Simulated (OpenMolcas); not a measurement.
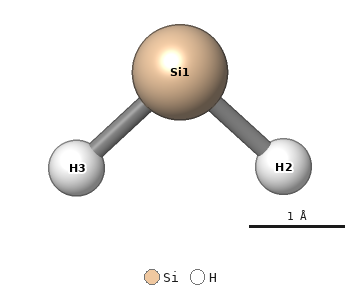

The structure as given in the input (ball-and-stick view, seen at a tilt; atoms are numbered from 1 in the order of the input).

## SiH$_{2}$ (charge +1): single-point calculation

The run: single-point calculation of SiH$_{2}$, charge +1, multiplicity 2. Method and program: CASPT2/6-31G* (OpenMolcas 26.06).

The geometry is that of the parent species in another charge or spin state. The geometry comes from this level: PBE0-D4/def2-TZVP.

**Input**
```
&GATEWAY
  BASLIB = $CurrDir
  COORD
  3
  angstrom
  Si      -0.491200       0.468600      -0.213600
  H        0.840300       0.578600       0.522500
  H       -0.349100      -1.047200      -0.308900
  BASIS = 6-31Gs
  GROUP = NoSym

&SEWARD

&RASSCF
  FILEORB = $CurrDir/step2.RasOrb
  SPIN = 2
  NACTEL = 3 0 0
  INACTIVE = 6
  RAS2 = 3
  ORBLISTING = Nothing
  ORBAPPEAR = Compact

&CASPT2
  IMAGINARY = 0.1
  FROZEN = 5
```

Run as:
```bash
export MOLCAS_MEM=1860
pymolcas step3.input > step3.log
```

**The program's output**
```
--- Start Module: gateway ---

                                              &GATEWAY

                       available to each process: 1.9 GB of memory, 1 thread

 Basis Set     1 Label: SI.6-31GS
 Basis set is read from library:.
 basistype.tbl is not found

 Basis Set     2 Label: H.6-31GS
 Basis set is read from library:.
 basistype.tbl is not found

++    Symmetry information:
      ---------------------

                    Character Table for C1

                             E
                    a        1  x, y, xy, Rz, z, xz, Ry, yz, Rx, I
--

++    Basis set information:
      ----------------------

      Basis set label: SI.6-31GS.........

      Electronic valence basis set:
      ------------------
      Associated Effective Charge  14.000000 au
      Associated Actual Charge     14.000000 au
      Nuclear Model: Point charge

      Shell  nPrim  nBasis  Cartesian Spherical Contaminant
         s      16       4        X
         p      10       3        X
         d       1       1                 X

      Basis set label: H.6-31GS.........

      Electronic valence basis set:
      ------------------
      Associated Effective Charge   1.000000 au
      Associated Actual Charge      1.000000 au
      Nuclear Model: Point charge

      Shell  nPrim  nBasis  Cartesian Spherical Contaminant
         s       4       2        X
--

++    Molecular structure info:
      -------------------------

                    ************************************************
                    **** Cartesian Coordinates / bohr, angstrom ****
                    ************************************************

     Center  Label                x              y              z                     x              y              z
        1      SI1             -0.928233       0.885526      -0.403646             -0.491200       0.468600      -0.213600
        2      H2               1.587937       1.093396       0.987382              0.840300       0.578600       0.522500
        3      H3              -0.659703      -1.978921      -0.583736             -0.349100      -1.047200      -0.308900

                    ***************************************
                    *    InterNuclear Distances / bohr    *
                    ***************************************

               1 SI1           2 H2            3 H3
    1 SI1      0.000000
    2 H2       2.882582        0.000000
    3 H3       2.882637        4.118183        0.000000

                    *******************************************
                    *    InterNuclear Distances / angstrom    *
                    *******************************************

               1 SI1           2 H2            3 H3
    1 SI1      0.000000
    2 H2       1.525397        0.000000
    3 H3       1.525426        2.179248        0.000000

                    **************************************
                    *    Valence Bond Angles / degree    *
                    **************************************
                          Atom centers                 Phi
                      2 H2       1 SI1      3 H3        91.17
--

            Nuclear Potential Energy              9.95624603 au

--- Stop Module: gateway /rc=_RC_ALL_IS_WELL_ ---

--- Start Module: seward ---

                                              &SEWARD

                       available to each process: 1.9 GB of memory, 1 thread

               SEWARD will generate:
                  Multipole Moment integrals up to order  2
                  Kinetic Energy integrals
                  Nuclear Attraction integrals (point charge)
                  One-Electron Hamiltonian integrals
                  Velocity integrals
                  Orbital angular momentum around ( -0.8347   0.7963  -0.3630 )
                  Velocity quadrupole around ( -0.8347   0.7963  -0.3630 )
                  Two-Electron Repulsion integrals

                   Integrals are discarded if absolute value <: 1.00E-14
                   Integral cutoff threshold is set to       <: 1.00E-16

            Nuclear Potential Energy              9.95624603 au

      Basis set specifications :
      Symmetry species         a
      Basis functions           22

--- Stop Module: seward /rc=_RC_ALL_IS_WELL_ ---

--- Start Module: rasscf ---

                                              &RASSCF

                       available to each process: 1.9 GB of memory, 1 thread

      Header of the ONEINT file:
      --------------------------

      OrdInt status: non-squared

      Cartesian coordinates in angstrom:
      -----------------------------------------------------
      No.  Label        X            Y            Z
      -----------------------------------------------------
       1   SI1       -0.49120000   0.46860000  -0.21360000
       2   H2         0.84030000   0.57860000   0.52250000
       3   H3        -0.34910000  -1.04720000  -0.30890000
      -----------------------------------------------------
      Nuclear repulsion energy =    9.95624603

++    Wave function specifications:
      -----------------------------

      Number of closed shell electrons          12
      Number of electrons in active shells       3
      Max number of holes in RAS1 space          0
      Max nr of electrons in RAS3 space          0
      Number of inactive orbitals                6
      Number of active orbitals                  3
      Number of secondary orbitals              13
      Spin quantum number                      0.5
      State symmetry                             1
--

++    Orbital specifications:
      -----------------------

      Symmetry species                           1
                                                 a
      Frozen orbitals                            0
      Inactive orbitals                          6
      Active orbitals                            3
      RAS1 orbitals                              0
      RAS2 orbitals                              3
      RAS3 orbitals                              0
      Secondary orbitals                        13
      Deleted orbitals                           0
      Number of basis functions                 22
--

++    CI expansion specifications:
      ----------------------------

      Number of CSFs                             8
      Number of determinants                     9
      Number of root(s) required                 1
      Root chosen for geometry opt.              1
      CI root used                               1

      highest root included in the CI            1
      max. size of the explicit Hamiltonian      8
--

++    Optimization specifications:
      ----------------------------

      RASSCF algorithm: Conventional
      Maximum number of macro iterations       200
      Maximum number of SX iterations          100
      Threshold for RASSCF energy            1.000E-08
      Threshold for max MO rotation          1.000E-01
      Threshold for max BLB element          1.000E-04
      Level shift parameter                  5.000E-01
      Make Quasi-Newton update
--

      The MO-coefficients are taken from the file:
      step2.RasOrb
      Title: RASSCF average (pseudo-natural) orbitals

      Total molecular charge    1.00

      ************************************************************************************************************************
      *                                            Wave function control section                                             *
      ************************************************************************************************************************

                                         RASSCF iterations: Energy and convergence statistics
                                         ----------------------------------------------------

          iter iter root      energy       change     param      element    value   shift minimum  type update hh:mm:ss
 Nr of preliminary CI iterations:   1
        1   1    4    1  -289.70390934    0.00E+00  -1.28E-05    6  10 1  6.60E-06   0.26   0.00    SX    NO    0:00:00
        2   1    3    1  -289.70390934   -1.47E-10  -6.11E-06    6  10 1  4.68E-06   0.26   0.00    SX    NO    0:00:00
        3   1    3    1  -289.70390934   -6.21E-11  -2.99E-06    6  10 1  3.35E-06   0.26   0.00    SX    NO    0:00:00
        4   1    3    1  -289.70390934   -3.13E-11  -1.99E-06    6  10 1  2.43E-06   0.26   0.00    SX    NO    0:00:00
      Convergence after  4 iterations
        5   1    3    1  -289.70390934   -1.72E-11  -1.99E-06    6  10 1  1.77E-06   0.26   0.00    SX    NO    0:00:00

      ************************************************************************************************************************
                                                      Wave function printout:
                       occupation of active orbitals, and spin coupling of open shells (u,d: Spin up or down)
      ************************************************************************************************************************

      Note: transformation to natural orbitals
      has been made, which may change the order of the CSFs.

      printout of CI-coefficients larger than  0.05 for root  1
      energy=    -289.703909
      conf/sym  111     Coeff  Weight
             1  2u0   0.99245 0.98497
             5  02u   0.05674 0.00322
             8  0u2   0.09659 0.00933

      Natural orbitals and occupation numbers for root  1
      sym 1:   1.972461   1.002224   0.025314

      ************************************************************************************************************************
      *                                                    Final results                                                     *
      ************************************************************************************************************************

++    Final optimization conditions:
      ------------------------------

      Average CI energy                            -289.70390934
      RASSCF energy for state  1                   -289.70390934
      Super-CI energy                                -0.00000000
      RASSCF energy change                           -0.00000000
      Max change in MO coefficients              -3.454E-06
      Max non-diagonal density matrix element    -1.987E-06
      Maximum BLB matrix element                  1.770E-06
      (orbital pair   6,  10 in symmetry   1)
      Norm of electronic gradient            2.542E-06
--

      Final state energy(ies):
      ------------------------

::    RASSCF root number  1 Total energy:   -289.70390934
      Von Neumann Entropy (Root   1) =  0.59902

      Mulliken population analysis for root number:  1
      -----------------------------------------------

++    Molecular charges:
      ------------------

      Mulliken charges per centre
      ---------------------------

                SI1     H2      H3
      Total   13.0638  0.9738  0.9624

      N-E      0.9362  0.0262  0.0376

      Total electronic charge=   15.000000

      Total            charge=    1.000000
--

      Expectation values of various properties for root number:  1
      -----------------------------------------------------------

++    Molecular properties:
      ---------------------

      Charge (e):
                      =    1.0000
      Dipole Moment (debye):
      Origin of the operator (angstrom)=   -0.4417    0.4214   -0.1921
                   X= -3.9645E-01               Y=  3.0470E-01               Z= -1.8075E-01           Total=  5.3168E-01
      Center of Charge (angstrom)
                     X=   -0.52422198               Y=    0.48479923               Z=   -0.22969824
      Quadrupole Moment (debye*angstrom):
      Origin of the operator (angstrom)=   -0.4417    0.4214   -0.1921
                  XX= -1.0500E+01              XY= -2.3444E-01              XZ= -9.5781E-01              YY= -1.0907E+01
                  YZ= -3.6874E-01              ZZ= -9.3488E+00
      In traceless form (debye*angstrom)
                  XX= -3.7191E-01              XY= -3.5166E-01              XZ= -1.4367E+00              YY= -9.8243E-01
                  YZ= -5.5311E-01              ZZ=  1.3543E+00
--

      Mulliken spin population analysis for root number:  1
      ---------------------------------------------------

++    Molecular charges:
      ------------------

      Mulliken spin population per centre
      ---------------------------

                SI1     H2      H3
      Total    0.8565  0.0480  0.0955

      Total electronic spin=    1.000000
--

      Average orbitals are written to the RASORB file
      Natural orbitals for root   1 are written to the RASORB.1 file
      Spin density orbitals for root   1 are written to the SPDORB.1 file

--- Stop Module: rasscf /rc=_RC_ALL_IS_WELL_ ---

--- Start Module: caspt2 ---

                                              &CASPT2

                       available to each process: 1.9 GB of memory, 1 thread

 ###############################################################################
 ###    WARNING: User changed nr of frozen orbitals.                         ###
 ###############################################################################

++    Wave function specifications:
      -----------------------------

      Number of closed shell electrons           2
      Number of electrons in active shells       3
      Max number of holes in RAS1 space          0
      Max number of electrons in RAS3 space      0
      Number of inactive orbitals                1
      Number of active orbitals                  3
      Number of secondary orbitals              13
      Spin quantum number                      0.5
      State symmetry                             1
      Number of CSFs                             8
      Number of CASSCF root(s) available         1
      CASPT2 state passed to geometry opt.       1
      A file JOBMIX will be created
      This is a CASSCF or RASSCF reference function
--

++    Orbital specifications:
      -----------------------

      Symmetry species                           1
                                                 a
      Frozen orbitals                            5
      Inactive orbitals                          1
      Active orbitals                            3
      Secondary orbitals                        13
      Deleted orbitals                           0
      Number of basis functions                 22
--

++    CASPT2 specifications:
      ----------------------

      Type of calculation                        SS-CASPT2
      Fock operator                              state-specific
      IPEA shift                                 0.25
      Real shift                                 0.00
      Imaginary shift                            0.10
      The input orbitals will be transformed to quasi-canonical
--

--------------------------------------------------------------------------------
 Estimated memory requirements:
  POLY3 :                   250248
  RHS:                      251691
  SIGMA :                   252184
  PRPCTL:                        0
 Available workspace:    232490822

++ CASPT2 computation for group   1

********************************************************************************
 Multi-State initialization phase begins for group   1
--------------------------------------------------------------------------------
********************************************************************************
 Compute H0 matrices for state    1
--------------------------------------------------------------------------------
--------------------------------------------------------------------------------
 H0 matrices have been computed.

********************************************************************************
  CASPT2 EQUATION SOLUTION
--------------------------------------------------------------------------------

  Total nr of CASPT2 parameters:
   Before reduction:        2035
   After  reduction:        1481

 Variance of |WF0>:       0.0826965927

 The contributions to the second order correlation energy in atomic units.
-----------------------------------------------------------------------------------------------------------------------------
  IT.      VJTU        VJTI        ATVX        AIVX        VJAI        BVAT        BJAT        BJAI        TOTAL       RNORM
-----------------------------------------------------------------------------------------------------------------------------
   1    -0.000438   -0.000148   -0.001975   -0.002819   -0.001848   -0.008737   -0.008589   -0.013460   -0.038014    0.006893
   2    -0.000473   -0.000163   -0.002037   -0.002913   -0.001878   -0.008840   -0.008668   -0.013582   -0.038553    0.001520
   3    -0.000473   -0.000163   -0.002037   -0.002915   -0.001879   -0.008843   -0.008667   -0.013574   -0.038551    0.000401
   4    -0.000473   -0.000164   -0.002035   -0.002913   -0.001877   -0.008838   -0.008663   -0.013567   -0.038530    0.000078
   5    -0.000473   -0.000164   -0.002035   -0.002913   -0.001878   -0.008838   -0.008663   -0.013567   -0.038530    0.000018
   6    -0.000473   -0.000164   -0.002035   -0.002913   -0.001878   -0.008838   -0.008663   -0.013567   -0.038531    0.000003
-----------------------------------------------------------------------------------------------------------------------------

  FINAL CASPT2 RESULT:

      Reference energy:        -289.7039093361
      E2 (Non-variational):      -0.0385308378
      Shift correction:          -0.0001084126
      E2 (Variational):          -0.0386392505
      Total energy:            -289.7425485866
      Residual norm:              0.0000007312
      Reference weight:           0.98062

      Contributions to the CASPT2 correlation energy
      Active & Virtual Only:         -0.0108729431
      One Inactive Excited:          -0.0120493479
      Two Inactive Excited:          -0.0156085468

++ Denominators, etc.
--------------------------------------------------------------------------------------------------------------
 Report on small energy denominators, large coefficients, and large energy contributions.
CASE  SYMM ACTIVE-MIX  NON-ACTIVE INDICES          DENOMINATOR     RHS VALUE       COEFFICIENT     CONTRIBUTION
VJAIP    1  Mu1.0001  Se1.011 In1.006 In1.006       1.33123970     -0.03159960      0.02571227     -0.00081250
BJAIP    1  Se1.011 In1.006 Se1.011 In1.006         1.65469606      0.04854650     -0.03066711     -0.00148878
--

   (Skipping property calculation,
    use PROP keyword to activate)
--

  Total CASPT2 energies:
::    CASPT2 Root  1     Total energy:   -289.74254859

  A NEW JOBIPH FILE NAMED 'JOBMIX' IS PREPARED.
********************************************************************************
--- Stop Module: caspt2 /rc=_RC_ALL_IS_WELL_ ---

.##################.
.# Happy landing! #.
.##################.

    Timing: Wall=1.76 User=1.32 System=0.43
```

**Summary**

```tsv
quantity	value
outcome	converged
total energy	−289.742549 hartree
CASSCF energy	−289.703909 hartree
basis functions	22
hardware	1 thread of Intel Xeon @ 2.90GHz (Ice Lake), 32 GiB of memory available, shared host
wall time	2.1 s
peak memory	0.37 GiB
```
